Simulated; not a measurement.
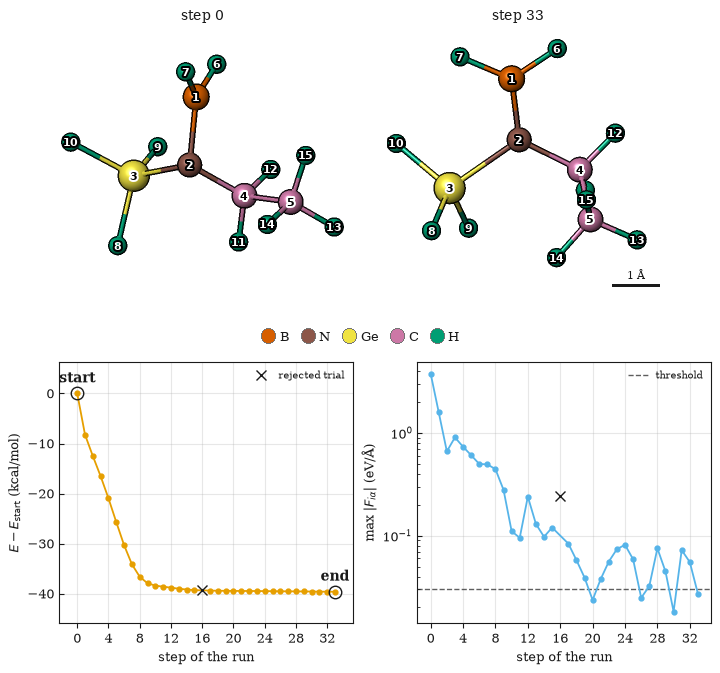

First and last geometry of a relaxation of C₂H₁₀BGeN (coarse preliminary run), with the history of the run. Style: ball-and-stick. Shown at a tilt.

The start comes from a force field.

All numbers below come from RKS PBE-D4/def2-SVP.

Input
```yaml
crystal:
  periodic: [false, false, false]
  atoms:
    - {symbol: B, position_ang: [-0.034900, 1.462900, 0.755000]}
    - {symbol: N, position_ang: [0.496600, 0.345600, -0.072100]}
    - {symbol: Ge, position_ang: [1.755200, -0.468200, 1.001800]}
    - {symbol: C, position_ang: [-0.462900, -0.628700, -0.416100]}
    - {symbol: C, position_ang: [-1.419700, -0.143000, -1.571000]}
    - {symbol: H, position_ang: [-0.634300, 1.323000, 1.769400]}
    - {symbol: H, position_ang: [0.017100, 2.612900, 0.331900]}
    - {symbol: H, position_ang: [2.497700, -1.613200, 0.231000]}
    - {symbol: H, position_ang: [1.116400, -1.014800, 2.335200]}
    - {symbol: H, position_ang: [2.871700, 0.568700, 1.437000]}
    - {symbol: H, position_ang: [-0.067300, -1.577700, -0.748300]}
    - {symbol: H, position_ang: [-1.146700, -0.893400, 0.487200]}
    - {symbol: H, position_ang: [-2.179800, -0.908500, -1.871200]}
    - {symbol: H, position_ang: [-0.821300, 0.148600, -2.411900]}
    - {symbol: H, position_ang: [-2.009600, 0.735200, -1.228600]}
basis:
  gaussian: {orbitals: def2-SVP}
hamiltonian: {xc: pbe, dispersion: d4}
relax: {f_tol: 0.03, max_steps: 200}
```

Run as
```bash
dft run in.yaml --threads 2 --pin off --events-out ev --progress --plain --max-ram 32768MiB --backend cpu
```

**What do the curves and the structures tell?**

It converged. The largest moves after the best rigid fit, 1.86 Å, are those of H8 and H9. Largest moves by element: H 1.86 Å, N 0.79 Å, C 0.75 Å, Ge 0.52 Å, B 0.42 Å. Among the contacts that change: B1–N2 1.488 → 1.404 Å, N2–C4 1.410 → 1.469 Å, C4–H12 1.163 → 1.110 Å, N2–Ge3 1.844 → 1.891 Å. Bond angles that change, for instance: B1–N2–Ge3 104.6° → 120.2°, Ge3–N2–C4 107.6° → 117.0°, B1–N2–C4 114.3° → 122.8°. Over 32 accepted moves (33 points after the start) the energy falls by 39.6 kcal/mol. Largest force component: 3.8 eV/Å at the start, 0.027 eV/Å at the end. The line search rejected the trial step at point 16 of the run, counted from 0. The forces were under the threshold at step 20 (counted from 0), but the run went on from there.

Time and hardware: the run behind this (15 atoms in its input) took 84 s on 2 threads of AMD EPYC 7R13. The host was shared, and the program was a development build.
